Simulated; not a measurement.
```sh
dft run in.yaml --threads 2 --pin off --events-out ev --progress --plain --max-ram 4352MiB
```

```yaml
crystal:
  periodic: [false, false, false]
  atoms:
    - {symbol: B, position_ang: [-0.713845, -0.959113, 0.320017]}
    - {symbol: Al, position_ang: [0.576747, 1.192281, -0.345160]}
    - {symbol: B, position_ang: [0.799206, -0.718349, 0.490875]}
    - {symbol: O, position_ang: [-1.994523, -1.116189, 0.123628]}
    - {symbol: H, position_ang: [-0.539703, 1.439201, -1.471630]}
    - {symbol: H, position_ang: [1.643470, 2.341086, -0.092866]}
    - {symbol: H, position_ang: [1.386106, -0.782532, -0.593340]}
    - {symbol: H, position_ang: [1.423833, -0.741747, 1.506591]}
    - {symbol: H, position_ang: [-2.526509, -0.334126, -0.060236]}
basis:
  gaussian: {orbitals: def2-TZVPP}
hamiltonian: {xc: {name: B3LYP}, dispersion: d4}
```

Describe the molecule in this file.

It has 9 atoms: 1 aluminium, 2 boron, 5 hydrogen and 1 oxygen (AlB2H5O). This geometry has C1 symmetry. Coordination, clear cases only: 1 B linear; 1 Al trigonal planar; 1 O bent.

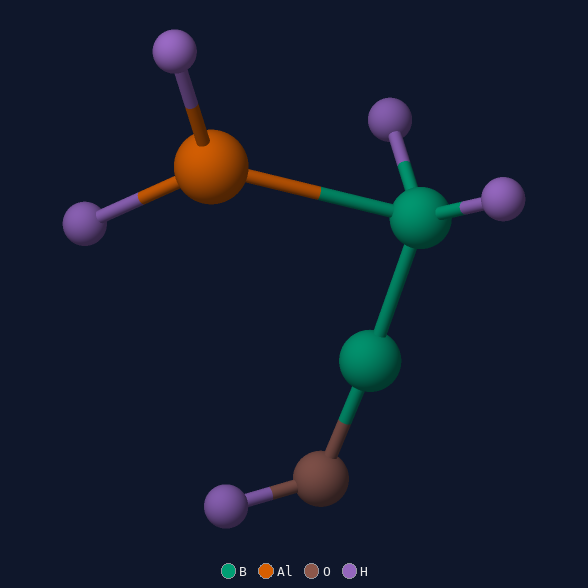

The B3LYP-D4/def2-TZVPP run behind this (9 atoms in its input) took 2.3 s (wall time) on 2 threads of Arm Neoverse V2. The host was shared, so the time is rough. The program was a development build.
